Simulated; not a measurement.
# Sn: single-point calculation

The run: single-point calculation of Sn (2 atoms in the cell). Method and program: DFT, wPBEh (HSE06 as its authors compose it), plane waves (420 eV) with PAW, scalar-relativistic, no spin polarisation (unnamed code).

The geometry comes from this level: PBE.

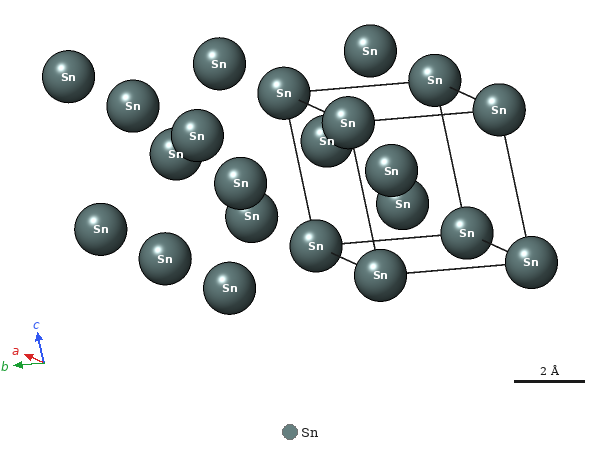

Figure 1. The structure (spheres-only view of the reduced cell, repeated 2 × 2 × 1, seen at an oblique angle).

Input file
```yaml
crystal:
  lattice:
    - [-2.9773321019, 2.9790067395, 1.6030901641]
    - [2.9790067395, -2.9773321019, 1.6030901641]
    - [2.9770686048, 2.9770686048, -1.6000204619]
  atoms:
    - { symbol: Sn, position: [2.31878e-05, 0.9999768122, 1.0] }
    - { symbol: Sn, position: [0.7499768122, 0.2500231878, 0.5] }
hamiltonian:
  xc: wpbeh
  pseudopotentials:
    kind: paw
    paw:
      Sn: "pseudopotentials/Sn.paw"
basis:
  ecutwfc: 420
  fft_grid_basis: typed
kpoints:
  mp_grid: { grid: [6, 6, 4], shift: [0, 0, 0] }
magnetization:
  spin_polarized: false
scf:
  occupations: { method: fermi_dirac, width: 0.1 }
```

Run on 4 threads of an x86-64 CPU, shared host.

Output
```
Engine: dft, x86_64-unknown-linux-gnu
Pseudopotentials: kind: paw
Pseudopotential: Sn, paw, valence charge 14, recommended cutoff 420 eV (normal), [file]
Functional definition: wPBEh
  parameter a = 0.25
  parameter omega = 0.11/bohr
  exchange = wpbe_x - a*pbe_x_sr(omega) + a*exact_x_sr(omega)
  correlation = pbe_c
Crystal: 2 atoms, lattice volume = 56.869 Å³
Basis set: ecut = 420 eV, 1113 PW (Γ)
Bands: 18, of which v1, the nominal top of the filled ones, is band 14 counted from 1 (13 counted from 0)
Symmetry: 4 space group operations
Space group: C2/c (ITA 15), of the structure as read, at distance tolerance 3.8e-5 Å
k-points: 47 of 144
Non-local potential: Sn, projectors of the file, l = 0: 2, l = 1: 2, l = 2: 2, l = 3: 2
PAW form: soft (Blöchl's): semilocal exchange-correlation on the pseudo side does not see the compensation charge
PAW frozen core: Sn, regenerated for the run's functional, and the local potential with it (the file was generated under x = pbe(κ = 0.804, μ = 0.2195149727645171), c = pbe(β = 0.06672455060314922))
PAW one-centre angular grid: Sn, 590 points (default); XC on 64 Gauss nodes
Initial density: superposition of atomic densities (neutral atoms: chi_scale 0, normalization atom), corrected by the library's trained network
Initial wavefunctions: pseudopotential atomic-orbital guess
Functional: x = wpbeh, c = pbe(β = 0.06672455060314922), warm-up for x = wpbeh + 0.25 (exact − pbe) at short range (hse, ω = 0.20786987370883472 Å⁻¹), c = pbe(β = 0.06672455060314922); HSE06 as its authors and Libxc compose it (pw.x's `hse`: `xc: hse06`)
SCF iter   1: F=—  HF=-12042.182469 eV  |F-HF|=—  |Δ(HF+E_count)|=         —  Δρ=1.58e-3  dr2=8.93e-4  ethr=1.77e-3  ⟨swp⟩=7.6  Hψ=3633  notcnv=0
preconditioner: auto → Kerker (q_TF=auto, 2.424 Å⁻¹)  [metal: Δε(μ)=0.050 eV  Ē_g=20.071 eV  σ=0.100 eV  W_gap=0.12  n_scr=16 (ndim 8)  ℏωp=26.1 eV  f_vac=0.000  D(μ)=1.02/eV (n_scr^D=4)]
SCF iter   2: F=—  HF=-12042.183005 eV  |F-HF|=—  |Δ(HF+E_count)|=   5.36e-4  Δρ=8.77e-4  dr2=3.15e-4  ethr=3.19e-6  ⟨swp⟩=4.7  Hψ=2518  notcnv=0
iter 3 solved again at ethr=9.71e-8 eV; its pass at ethr=1.12e-6 eV (dr2=2.72e-5 eV) is discarded
SCF iter   3: F=—  HF=-12042.183095 eV  |F-HF|=—  |Δ(HF+E_count)|=   9.01e-5  Δρ=2.10e-4  dr2=2.53e-5  ethr=9.71e-8  ⟨swp⟩=4.0  Hψ=3670  notcnv=0
SCF iter   4: F=—  HF=-12042.183101 eV  |F-HF|=—  |Δ(HF+E_count)|=   6.46e-6  Δρ=4.89e-5  dr2=1.59e-6  ethr=9.03e-8  ⟨swp⟩=3.0  Hψ=1733  notcnv=0
SCF iter   5: F=—  HF=-12042.183102 eV  |F-HF|=—  |Δ(HF+E_count)|=   4.00e-7  Δρ=1.55e-5  dr2=1.16e-7  ethr=5.67e-9  ⟨swp⟩=4.0  Hψ=2469  notcnv=0
SCF iter   6: F=—  HF=-12042.183102 eV  |F-HF|=—  |Δ(HF+E_count)|=   6.96e-9  Δρ=4.44e-6  dr2=1.22e-8  ethr=4.13e-10  ⟨swp⟩=3.3  Hψ=2072  notcnv=0
SCF iter   7: F=-12042.183102 eV  HF=-12042.183102 eV  |F-HF|=1.35e-10  |Δ(HF+E_count)|=   6.16e-9  Δρ=1.04e-6  dr2=8.15e-10  ethr=4.35e-11  ⟨swp⟩=4.0  Hψ=1938  notcnv=0
SCF 1 converged in 7 iterations: F = -12042.183102 eV  dr2 = 8.15e-10
  greatest PAW one-centre occupation: 0.991 electrons in one spin orbital (limit 2), on the Sn atom at site 1 (counted from 0), in its partial waves of l = 2
Initial density: handed on by an earlier stage of this run
Initial wavefunctions: those handed on with the density
Functional: x = wpbeh + 0.25 (exact − pbe) at short range (hse, ω = 0.20786987370883472 Å⁻¹), c = pbe(β = 0.06672455060314922); HSE06 as its authors and Libxc compose it (pw.x's `hse`: `xc: hse06`)
Exchange kernel: α = 0.2500, screened, ω = 0.2079 Å⁻¹, Wigner–Seitz truncation, v(0) = 1044.4328 eV·Å³, q-mesh 6×6×4, nearest image of the exchange supercell L = 18.02 Å, pair-density grid 20×20×20, without the augmentation charges, whose exchange is taken in its separable form by FFT convolution over the k-point mesh (sized by the pseudopotential files, 20×30×30 at the most), smooth part of the exact exchange by density-matrix convolution
Frozen-core exchange: fock
iter 1 solved again at ethr=2.05e-5 eV; its pass at ethr=1.00e-1 eV (dr2=5.73e-3 eV) is discarded
SCF iter   1: F=—  HF=-12050.319127 eV  |F-HF|=—  |Δ(HF+E_count)|=         —  Δρ=5.66e-3  dr2=8.84e-3  ethr=2.05e-5  ⟨swp⟩=5.3  Hψ=5236  notcnv=0
preconditioner: auto → Kerker (q_TF=auto, 2.424 Å⁻¹)  [metal: Δε(μ)=0.141 eV  Ē_g=22.337 eV  σ=0.100 eV  W_gap=0.34  n_scr=16 (ndim 8)  ℏωp=26.1 eV  f_vac=0.000  D(μ)=0.85/eV (n_scr^D=4)]
SCF iter   2: F=—  HF=-12050.316953 eV  |F-HF|=—  |Δ(HF+E_count)|=   2.17e-3  Δρ=2.78e-3  dr2=2.94e-3  ethr=2.05e-5  ⟨swp⟩=2.0  Hψ=1525  notcnv=0
SCF iter   3: F=—  HF=-12050.316308 eV  |F-HF|=—  |Δ(HF+E_count)|=   6.45e-4  Δρ=4.83e-4  dr2=7.16e-4  ethr=7.61e-6  ⟨swp⟩=2.0  Hψ=1525  notcnv=0
SCF iter   4: F=—  HF=-12050.321373 eV  |F-HF|=—  |Δ(HF+E_count)|=   5.06e-3  Δρ=7.05e-4  dr2=1.69e-4  ethr=5.39e-7  ⟨swp⟩=4.2  Hψ=2828  notcnv=0
SCF iter   5: F=—  HF=-12050.321323 eV  |F-HF|=—  |Δ(HF+E_count)|=   5.04e-5  Δρ=8.47e-5  dr2=1.70e-5  ethr=5.39e-7  ⟨swp⟩=2.0  Hψ=1529  notcnv=0
SCF iter   6: F=-12050.321391 eV  HF=-12050.321391 eV  |F-HF|=3.86e-7  |Δ(HF+E_count)|=   6.86e-5  Δρ=7.20e-5  dr2=1.73e-6  ethr=2.60e-8  ⟨swp⟩=4.2  Hψ=2824  notcnv=0  defer=2
SCF 2 stopped early in 6 iterations: F = -12050.321391 eV  dr2 = 1.73e-6
hybrid outer 1: dexx = +5.538e-3 eV, tail = 4.95e-5 eV
Exchange kernel: α = 0.2500, screened, ω = 0.2079 Å⁻¹, Wigner–Seitz truncation, v(0) = 1044.4328 eV·Å³, q-mesh 6×6×4, nearest image of the exchange supercell L = 18.02 Å, pair-density grid 20×20×20, without the augmentation charges, whose exchange is taken in its separable form by FFT convolution over the k-point mesh (sized by the pseudopotential files, 20×30×30 at the most), smooth part of the exact exchange by density-matrix convolution
Frozen-core exchange: fock
SCF iter   1: F=—  HF=-12050.321131 eV  |F-HF|=—  |Δ(HF+E_count)|=         —  Δρ=1.69e-5  dr2=2.23e-7  ethr=8.84e-7  ⟨swp⟩=4.3  Hψ=1968  notcnv=0
preconditioner: auto → Kerker (q_TF=auto, 2.424 Å⁻¹)  [metal: Δε(μ)=0.154 eV  Ē_g=22.306 eV  σ=0.100 eV  W_gap=0.37  n_scr=16 (ndim 8)  ℏωp=26.1 eV  f_vac=0.000  D(μ)=0.84/eV (n_scr^D=4)]
SCF iter   2: F=—  HF=-12050.321133 eV  |F-HF|=—  |Δ(HF+E_count)|=   1.98e-6  Δρ=1.68e-5  dr2=2.08e-7  ethr=6.58e-10  ⟨swp⟩=5.3  Hψ=2936  notcnv=0
SCF iter   3: F=—  HF=-12050.321134 eV  |F-HF|=—  |Δ(HF+E_count)|=   1.49e-7  Δρ=3.01e-5  dr2=5.56e-7  ethr=6.04e-10  ⟨swp⟩=4.0  Hψ=2270  notcnv=0  recentre
iter 4 solved again at ethr=1.18e-11 eV; its pass at ethr=6.04e-10 eV (dr2=3.30e-9 eV) is discarded
SCF iter   4: F=-12050.321133 eV  HF=-12050.321133 eV  |F-HF|=8.48e-10  |Δ(HF+E_count)|=   2.00e-7  Δρ=2.40e-6  dr2=7.57e-8  ethr=1.18e-11  ⟨swp⟩=3.6  Hψ=4145  notcnv=0  defer=2
eigensolver tolerance schedule: the retry pair's looser diagonalisation over-reported the residual by 0.14 of it (diagonalisation noise at 0.14 of the residual, at the tolerance the schedule requests for it); recorded, not acted on — ethr = c·dr2/N_el stays at c = 1.0e-1
SCF 3 converged in 4 iterations: F = -12050.321133 eV  dr2 = 7.57e-8
```

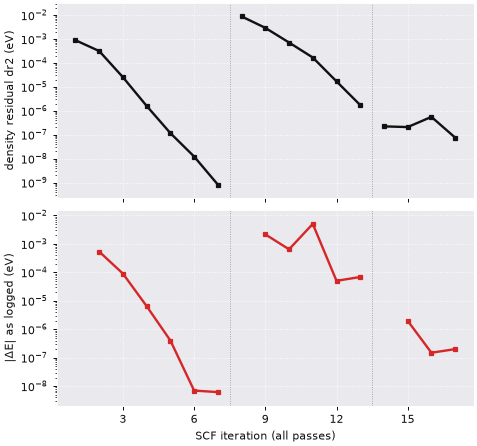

Figure 2. Convergence of the self-consistent field: density residual dr2 and size of the energy change against the SCF iteration. The run starts with a semilocal functional; after that each stretch between dotted lines is one SCF of the hybrid functional between two exact rebuilds of the exchange operator by the outer loop. Early passes are stopped at a loose threshold. The passes take 7, 6 and 4 iterations.

```
hybrid outer 2: dexx = +4.383e-7 eV, tail = 1.60e-7 eV, Δε = 2.24e-3 eV (about 2.36e-4 eV left of the loop's levels)
hybrid SCF converged: 2 outer / 10 inner (+7 warm-up), last move |dexx| = 4.38e-7 eV, tail = 1.60e-7 eV
Stability not checked: this state was not tested for a lower state beside it, because the functional holds exact exchange (a hybrid, or Hartree-Fock), whose exchange loop this test does not read (fock_operator; see scf.lower_state_search)
Free energy (F): -12050.321134 eV
Frozen-core exchange: fock
Harris-Foulkes:  -12050.321134 eV  (|F-HF|=8.48e-10)
Internal energy: -12050.293638 eV  (E = F + TS)
E sigma→0 (E₀):  -12050.307386 eV
Entropy (-TS):   -0.027496 eV (-13.748 meV/atom)
Fermi energy:    10.113148 eV
--- Per-component energies (eV) ---
  E_band       = -233.226470
  E_kinetic    = 371.356417
  E_local      = -1761.636519  (includes V_loc(G=0)·N_el)
  E_nonlocal   = -67.212738
  E_hartree    = 1089.456657
  E_xc         = -600.388132
  E_vxc        = -152.792650  (∫ρ·V_xc dr)
  E_exx        = -72.218680  (= α·E_x^exact, valence–valence)
  E_paw        = -8367.286784  (= ΣΔE_a)
  E_vpaw       = -657.417848  (= ΣTr[D̂ρ^β])
  E_aug_tail   = -0.000001  (compensation charges beyond the density's cutoff)
  E_ewald      = -2642.904631
  E_core_change = 0.540773  (= ΣΔE_core)
  E_smearing   = -0.027496  (= −TS)
  E_closure    = -0.000000  (closes the sum)
  Σ components = -12050.321134   (vs F -12050.321134, Δ=0.00e0)
--- Band table (eV; the first three rows and the last of 47) ---
  k-point 0: bands = ["-13.8846", "-13.8265", "-13.7778", "-13.7663", "-13.6261", "-13.6237", "-13.6191", "-13.6165", "-13.5359", "-13.4428", "-2.1328", "5.8135", "7.8029", "7.8120", "13.3253", "16.5926", "16.5961"]
  k-point 1: bands = ["-13.8397", "-13.8309", "-13.7989", "-13.7304", "-13.6481", "-13.6115", "-13.6091", "-13.6002", "-13.5620", "-13.4851", "-1.5345", "3.1149", "8.5350", "9.6170", "13.7054", "14.3702", "15.7776"]
  k-point 2: bands = ["-13.8261", "-13.8261", "-13.7337", "-13.7337", "-13.6499", "-13.6499", "-13.5910", "-13.5910", "-13.5556", "-13.5556", "0.2524", "0.2524", "10.6019", "10.6019", "11.6724", "11.6724", "16.7003"]
  k-point 46: bands = ["-13.8344", "-13.8344", "-13.6499", "-13.6499", "-13.6350", "-13.6350", "-13.6222", "-13.6222", "-13.6139", "-13.6139", "1.6342", "1.6342", "4.8237", "4.8237", "15.6912", "15.6912", "19.7068"]
  guard bands above this table: 1 of the run's 18 bands, where the rule asks 2: the bands that hold charge and the lowest empty level above them stay in the table. The solve was not asked for them (output.publish_guard_bands: true or output.eigenvalues: true publishes all)
```

Summary

| quantity | value |
| --- | --- |
| outcome | converged |
| space group (tolerance 0.01 Å) | I4₁/amd (141) |
| electrons treated | 28 |
| free energy | −12050.3211 eV |
| Fermi energy | 10.113 eV |
| wall time | 8.5 s (CPU time 28 s) |
| peak memory | 1.8 GiB |
